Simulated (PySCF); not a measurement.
# C6H5Se−: NMR shifts and electronic excitations in gas and solvents, part 2 of 2

PySCF 2.14.0. Atoms count from 0.

## 5. Ultraviolet spectrum: B3LYP/def2-SVPD

Job settings and geometry (Å):

```
{"job": {"kind": "uv", "xc": "B3LYP", "basis": "def2-SVPD", "dynamic": true, "nstates": 6, "ntriplets": 0}, "charge": -1, "multiplicity": 1}
Se     3.485460     0.315946     0.132853
C      1.619409     0.145152     0.109481
C      0.756772     1.269883     0.056611
C     -0.628524     1.141104     0.038770
C     -1.236359    -0.118506     0.072745
C     -0.409255    -1.246001     0.125438
C      0.975809    -1.118814     0.143338
H      1.216965     2.261737     0.029729
H     -1.249440     2.043682    -0.002125
H     -2.325483    -0.219419     0.058575
H     -0.855774    -2.246862     0.153012
H      1.609514    -2.009253     0.184533
```

With the program's defaults for keys left out, this is: TDDFT B3LYP/def2-SVPD, vertical, gas phase, core orbitals frozen in the response.

Output:

```text
coarse grid: 50776 points
cycle   1  E = -2632.7655398639  dE = -7.120e-03  |g| = 4.441e-01  |ddm| = 1.416e+01
cycle   2  E = -2632.7314634965  dE =  3.408e-02  |g| = 5.693e-01  |ddm| = 4.052e+00
cycle   3  E = -2632.8427344646  dE = -1.113e-01  |g| = 1.491e-01  |ddm| = 2.999e+00
cycle   4  E = -2632.8466647237  dE = -3.930e-03  |g| = 6.698e-02  |ddm| = 4.979e-01
cycle   5  E = -2632.8478898079  dE = -1.225e-03  |g| = 1.404e-02  |ddm| = 2.114e-01
cycle   6  E = -2632.8479252562  dE = -3.545e-05  |g| = 4.179e-03  |ddm| = 6.152e-02
cycle   7  E = -2632.8479300334  dE = -4.777e-06  |g| = 9.415e-04  |ddm| = 1.479e-02
final grid: 107184 points
cycle   8  E = -2632.8479095506  dE =  5.020e-07  |g| = 1.641e-03  |ddm| = 2.245e-02
cycle   9  E = -2632.8479076860  dE =  1.865e-06  |g| = 2.968e-03  |ddm| = 1.300e-02
cycle  10  E = -2632.8479104591  dE = -2.773e-06  |g| = 1.267e-04  |ddm| = 8.206e-03
cycle  11  E = -2632.8479104635  dE = -4.413e-09  |g| = 3.530e-05  |ddm| = 4.557e-04
cycle  12  E = -2632.8479104638  dE = -3.010e-10  |g| = 3.706e-06  |ddm| = 1.061e-04
converged SCF energy = -2632.8479104638

Static polarisability (au): isotropic 130.232, principal 82.433 122.378 185.886

Singlet excitations
state   eV       nm        f      main configurations
  1   3.2123    386.0   0.00319   H->L 0.99
  2   3.2174    385.4   0.00000   H-1->L+1 0.99
  3   3.2651    379.7   0.00105   H-1->L 1.00
  4   3.3925    365.5   0.00087   H->L+2 0.98
  5   3.5628    348.0   0.00044   H-1->L+2 0.92
  6   3.5658    347.7   0.29109   H->L+1 0.94
```

It took 24 s on 1 thread of AMD EPYC 7B13, shared host; peak memory 0.84 GiB.

Frontier orbitals and where they lie:

| orbital | eV | atoms |
| --- | --- | --- |
| HOMO−3 | -3.37 | C1 26 %, C4 20 %, Se0 12 % |
| HOMO−2 | -3.10 | C5 21 %, C3 21 %, C6 19 % |
| HOMO−1 | -0.53 | Se0 82 %, C1 11 % |
| HOMO | -0.40 | Se0 66 %, C1 12 %, C4 7 % |
| LUMO | 3.56 | C6 19 %, C2 19 %, C3 17 % |
| LUMO+1 | 3.60 | C1 22 %, C4 19 %, Se0 17 % |
| LUMO+2 | 3.66 | Se0 23 %, C4 15 %, H9 13 % |

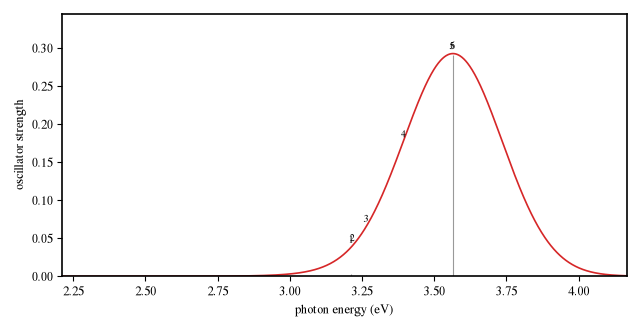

Absorption spectrum from the 6 singlet states computed; above the last one it falls off for lack of states. Lines are broadened to a width of 0.40 eV (Gaussian).

Ground-state properties from the same run:

```csv
property,computed
polarisability (Å³),19.30
HOMO–LUMO gap (eV),3.96
−ε(HOMO) (eV),0.40
C6 with itself (au),4460
```

## 6. Excited states and response: B3LYP/def2-SVPD in chloroform

Same as in step 5 but for these lines:

```diff
@@ -1,2 +1,2 @@
-{"job": {"kind": "uv", "xc": "B3LYP", "basis": "def2-SVPD", "dynamic": true, "nstates": 6, "ntriplets": 0}, "charge": -1, "multiplicity": 1}
+{"job": {"kind": "uv", "xc": "B3LYP", "basis": "def2-SVPD", "solvent": "chloroform", "nstates": 6, "ntriplets": 0}, "charge": -1, "multiplicity": 1}
 Se     3.485460     0.315946     0.132853
```

Method: TDDFT B3LYP/def2-SVPD, vertical, IEF-PCM chloroform (non-equilibrium linear response), core orbitals frozen in the response.

Output:

```text
coarse grid: 50776 points
cycle   1  E = -2632.8504281393  dE = -9.166e-02  |g| = 4.148e-01  |ddm| = 1.425e+01
cycle   2  E = -2632.8529371979  dE = -2.509e-03  |g| = 4.437e-01  |ddm| = 4.324e+00
cycle   3  E = -2632.9154809491  dE = -6.254e-02  |g| = 7.630e-02  |ddm| = 2.834e+00
cycle   4  E = -2632.9160459390  dE = -5.650e-04  |g| = 3.489e-02  |ddm| = 2.918e-01
cycle   5  E = -2632.9163437889  dE = -2.978e-04  |g| = 1.297e-02  |ddm| = 1.052e-01
cycle   6  E = -2632.9163868109  dE = -4.302e-05  |g| = 1.866e-03  |ddm| = 4.425e-02
cycle   7  E = -2632.9163877692  dE = -9.583e-07  |g| = 5.359e-04  |ddm| = 8.707e-03
final grid: 107184 points
cycle   8  E = -2632.9163680647  dE =  1.610e-08  |g| = 8.000e-04  |ddm| = 1.911e-02
cycle   9  E = -2632.9163678094  dE =  2.553e-07  |g| = 1.253e-03  |ddm| = 4.920e-03
cycle  10  E = -2632.9163682292  dE = -4.198e-07  |g| = 1.049e-04  |ddm| = 3.070e-03
cycle  11  E = -2632.9163682322  dE = -2.964e-09  |g| = 1.434e-05  |ddm| = 2.972e-04
cycle  12  E = -2632.9163682323  dE = -6.412e-11  |g| = 2.517e-06  |ddm| = 5.161e-05
converged SCF energy = -2632.9163682323

Static polarisability (au): isotropic 166.162, principal 106.109 159.647 232.730

Singlet excitations
state   eV       nm        f      main configurations
  1   3.6486    339.8   0.00599   H->L 0.98
  2   3.7176    333.5   0.00000   H-1->L+1 0.99
  3   3.8188    324.7   0.00241   H-1->L 1.00
  4   3.8317    323.6   0.38501   H->L+1 0.96
  5   4.2254    293.4   0.00414   H->L+2 0.87, H->L+3 0.10
  6   4.3289    286.4   0.09330   H->L+3 0.89, H->L+2 0.10
```

Wall time 20 s (1 thread of AMD EPYC 7B13, shared host); peak memory 1 GiB.

In short: HOMO -3.84 eV, LUMO 0.56 eV; lowest singlet 3.65 eV.

## 7. TDDFT and polarisability: B3LYP/def2-SVPD in tetrahydrofuran

Same as in step 6 but for these lines:

```diff
@@ -1,2 +1,2 @@
-{"job": {"kind": "uv", "xc": "B3LYP", "basis": "def2-SVPD", "solvent": "chloroform", "nstates": 6, "ntriplets": 0}, "charge": -1, "multiplicity": 1}
+{"job": {"kind": "uv", "xc": "B3LYP", "basis": "def2-SVPD", "solvent": "tetrahydrofuran", "nstates": 6, "ntriplets": 0}, "charge": -1, "multiplicity": 1}
 Se     3.485460     0.315946     0.132853
```

Level: TDDFT B3LYP/def2-SVPD, vertical, IEF-PCM tetrahydrofuran (non-equilibrium linear response), core orbitals frozen in the response.

Output:

```text
coarse grid: 50776 points
cycle   1  E = -2632.8594621131  dE = -1.007e-01  |g| = 4.121e-01  |ddm| = 1.426e+01
cycle   2  E = -2632.8638005361  dE = -4.338e-03  |g| = 4.341e-01  |ddm| = 4.401e+00
cycle   3  E = -2632.9233095317  dE = -5.951e-02  |g| = 7.099e-02  |ddm| = 2.793e+00
cycle   4  E = -2632.9237880193  dE = -4.785e-04  |g| = 2.876e-02  |ddm| = 2.693e-01
cycle   5  E = -2632.9239696294  dE = -1.816e-04  |g| = 1.390e-02  |ddm| = 9.273e-02
cycle   6  E = -2632.9240198236  dE = -5.019e-05  |g| = 1.748e-03  |ddm| = 4.503e-02
cycle   7  E = -2632.9240206797  dE = -8.561e-07  |g| = 4.984e-04  |ddm| = 8.861e-03
final grid: 107184 points
cycle   8  E = -2632.9240010124  dE = -1.787e-10  |g| = 7.347e-04  |ddm| = 1.899e-02
cycle   9  E = -2632.9240008009  dE =  2.115e-07  |g| = 1.145e-03  |ddm| = 4.631e-03
cycle  10  E = -2632.9240011499  dE = -3.490e-07  |g| = 1.045e-04  |ddm| = 2.891e-03
cycle  11  E = -2632.9240011528  dE = -2.917e-09  |g| = 1.312e-05  |ddm| = 2.903e-04
cycle  12  E = -2632.9240011529  dE = -5.139e-11  |g| = 2.867e-06  |ddm| = 4.984e-05
converged SCF energy = -2632.9240011529

Static polarisability (au): isotropic 173.268, principal 112.073 167.738 239.993

Singlet excitations
state   eV       nm        f      main configurations
  1   3.7212    333.2   0.00588   H->L+1 0.94
  2   3.8007    326.2   0.00000   H-1->L 0.95
  3   3.8985    318.0   0.37681   H->L 0.92
  4   3.9113    317.0   0.00246   H-1->L+1 0.96
  5   4.2973    288.5   0.01683   H->L+2 0.80, H->L+3 0.18
  6   4.3827    282.9   0.08265   H->L+3 0.81, H->L+2 0.17
```

Run time: 21 s. Hardware: 1 thread of AMD EPYC 7B13, shared host; peak memory 1.1 GiB.

This run: HOMO -4.21 eV, LUMO 0.27 eV; lowest singlet 3.72 eV.

## 8. Comparing the runs: NMR shifts

Shifts (ppm) of some atoms, chosen among heavy atoms and hydrogens apart, means over like atoms, with basis size and wall time:

```csv
run,C1,C2,C3,C4,H8,H9,Se0,functions,time
PBE0/pcSseg-1 in chloroform,176.5,142.5,130.9,120.7,6.74,6.48,125,168,18 s
PBE0/pcSseg-1 in tetrahydrofuran,174.8,142.5,131.6,121.9,6.84,6.60,104,168,15 s
```

The continuum's effect on the ground state:

```
        solvent     ε  polarisation energy (Eh)
     chloroform  4.71                   -0.0756
tetrahydrofuran  7.43                   -0.0848
```

## 9. Comparing the runs: electronic excitations

Excitations and ground-state properties, with basis size and wall time:

```
                               run  lowest singlet (eV)  brightest (eV)      f  gap (eV)  α (Å³)  functions  time
                   B3LYP/def2-SVPD                 3.21            3.57  0.291      3.96   19.30        201  24 s
     B3LYP/def2-SVPD in chloroform                 3.65            3.83  0.385      4.41   24.62        201  20 s
B3LYP/def2-SVPD in tetrahydrofuran                 3.72            3.90  0.377      4.48   25.68        201  21 s
```

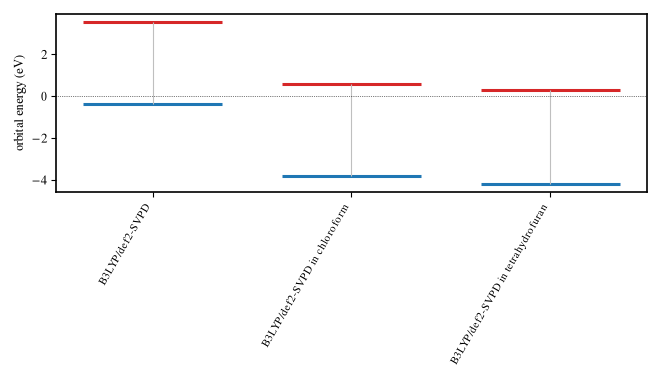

HOMO (blue) and LUMO (red) run by run.

The continuum's effect on the ground state:

```
        solvent     ε  polarisation energy (Eh)
     chloroform  4.71                   -0.0723
tetrahydrofuran  7.43                   -0.0812
```

## 10. Outcome

This closing draws on all 2 parts.

| quantity | value |
| --- | --- |
| point group | C2v |
| rotational constants (main isotopes) | 5.76, 0.96, 0.82 GHz |
| 13C shifts against TMS (PBE0/pcSseg-1, chloroform, means over atoms taken as alike) | 176.5, 142.5, 130.9, 120.7 ppm |
| 1H shifts against TMS (PBE0/pcSseg-1, chloroform, means over atoms taken as alike) | 7.55, 6.74, 6.48 ppm |
| 77Se shifts against Me2Se (PBE0/pcSseg-1, chloroform) | 125 ppm |
| lowest singlet (B3LYP/def2-SVPD) | 3.21 eV (386 nm), f = 0.003 |
| brightest single state of those computed | state 6, 3.57 eV, f = 0.291 |
| range of the shift of Se0 | 104 to 125 ppm |
| range of the lowest singlet | 3.21 to 3.72 eV |

What this shows: Relaxing lowered the energy by 0.191 eV in 5 steps; the close pair that moved most is C2–C3, from 1.326 to 1.391 Å. At PBE0/pcSseg-1: Shielding is most anisotropic at Se0 (span 1081 ppm, paramagnetic term -1320 ppm). NICS(1)zz of -22 ppm above the planar ring from C1 marks a diatropic (aromatic) ring current. The lowest singlet, at 3.21 eV, is HOMO→LUMO 0.99 and is weak; of the 6 states computed, the strongest absorption comes from state 6 at 3.57 eV (the last computed, so partners may be missing). The lowest singlet lies above −ε(HOMO); no detachment energy was computed, so the anion's states may not be bound. In ppm, Se0 moves most: its shift spreads over 21 ppm, from 104 (PBE0/pcSseg-1 in tetrahydrofuran) to 125 (PBE0/pcSseg-1 in chloroform). The continuum holds electrostatics alone: no hydrogen bonds to the solvent, and the gas-phase geometry is kept. The lowest singlet runs from 3.21 eV (B3LYP/def2-SVPD) to 3.72 eV (B3LYP/def2-SVPD in tetrahydrofuran), while the orbital gap spans 3.96 to 4.48 eV. The lowest state need not be the same one in every run. Spin-orbit coupling is left out, which matters for shieldings and couplings at and beside the heavy atoms.
